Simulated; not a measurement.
# Cd: a trial structure relaxed

Where does Cd go from the start given, grey arsenic (A7) type (R-3m, No. 166)?

Computed with an electronic-structure code (DFT r2SCAN, scalar-relativistic, plane waves, PAW, unless a step's input says otherwise).

## (1) The structure to begin with

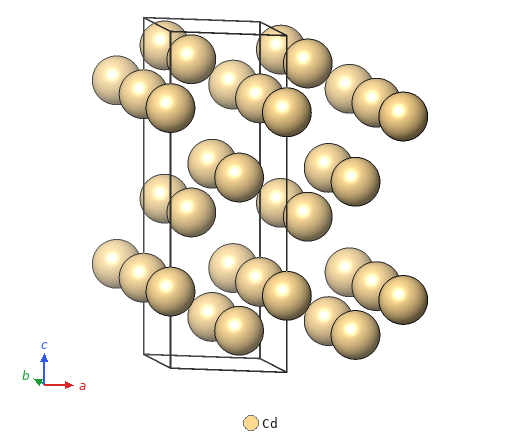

Start, viewed slightly off an axis; cadmium orange. 2×2×1 cells are drawn. The cell drawn here is the conventional one.

Coordinates:

```cif
data_structure
_symmetry_space_group_name_H-M 'P 1'
_symmetry_Int_Tables_number 1
_cell_length_a 4.1850
_cell_length_b 4.1850
_cell_length_c 4.1850
_cell_angle_alpha 54.487
_cell_angle_beta 54.487
_cell_angle_gamma 54.487
_cell_volume 45.17
loop_
_atom_site_label
_atom_site_type_symbol
_atom_site_fract_x
_atom_site_fract_y
_atom_site_fract_z
_atom_site_occupancy
Cd1 Cd 0.22754 0.22754 0.22754 1
Cd2 Cd 0.77246 0.77246 0.77246 1
```

## (2) Quick check of gap, pressure and forces

input.yaml

```yaml
crystal:
  lattice:
    - [1.9157489346, 1.1060581631, 3.5525267142]
    - [-1.9157489346, 1.1060581631, 3.5525267142]
    - [0.0, -2.2121163262, 3.5525267142]
  atoms:
    - { symbol: Cd, position: [0.22754, 0.22754, 0.22754] }
    - { symbol: Cd, position: [0.77246, 0.77246, 0.77246] }
basis:
  ecutwfc: 500
kpoints:
  mp_grid: { grid: [6, 6, 6] }
hamiltonian:
  xc: r2scan
scf:
  occupations: { method: gaussian, width: 0.1 }
  lower_state_search: "off"
output:
  forces: true
  stress: true
  eigenvalues: true
```

Log (excerpt; [...] marks lines left out):

```text
Warning: RAYON_NUM_THREADS=1 ignored (pool sized by the plan → 1); use --threads N
[...]
Pseudopotentials: kind: paw
Pseudopotential: Cd, paw, valence charge 20, recommended cutoff 500 eV (meta_gga), Cd.paw
Functional definition: r2SCAN
[...]
Crystal: 2 atoms, lattice volume = 45.165 Å³
Basis set: ecut = 500 eV, 1135 PW (Γ), exchange–correlation on 128×128×128 points (64 copies of the dense FFT grid, shifted against one another)
Bands: 24, of which v1, the nominal top of the filled ones, is band 20 counted from 1 (19 counted from 0)
Symmetry: 12 space group operations
Space group: R-3m (ITA 166), of the structure as read, at distance tolerance 3.6e-5 Å
k-points: 32 of 216
[...]
SCF iter   6: F=-16535.383592 eV  HF=-16535.383592 eV  |F-HF|=1.56e-8  |Δ(HF+E_count)|=   5.82e-7  Δρ=1.12e-5  dr2=6.18e-8  dr2_τ=3.61e-9  ethr=2.50e-10  ⟨swp⟩=6.4  Hψ=3143  notcnv=0
[...]
SCF converged after 6 iterations
Free energy (F): -16535.383592 eV
[...]
E sigma→0 (E₀):  -16535.382056 eV
Entropy (-TS):   -0.003073 eV (-1.537 meV/atom)
Fermi energy:    13.726478 eV
[...]
--- Forces (eV/Å), atoms counted from 1 ---
  atom   1  Cd     0.00000000    -0.00000000     2.35861783
  atom   2  Cd     0.00000000     0.00000000    -2.35861783
[...]
--- Stress (GPa, compression-positive) ---
       14.668981       0.000000       0.000000
        0.000000      14.668981       0.000000
        0.000000       0.000000       9.817502
  P = ⅓ Tr σ = 13.0518 GPa (130.518 kbar)
--- Band table (eV; the first three rows and the last of 32) ---
[... band rows left out ...]
[...]
```

Run time: 4.6 s. Hardware: 1 thread of an Arm CPU, shared host; peak memory 0.44 GiB.

From the probe: pressure 13.1 GPa, largest force 2.36 eV/Å, gap on this mesh none (metal). With stress or forces this large, a rough relaxation on a coarse mesh goes ahead of the careful one.

(Continued in part 2 of 3.)
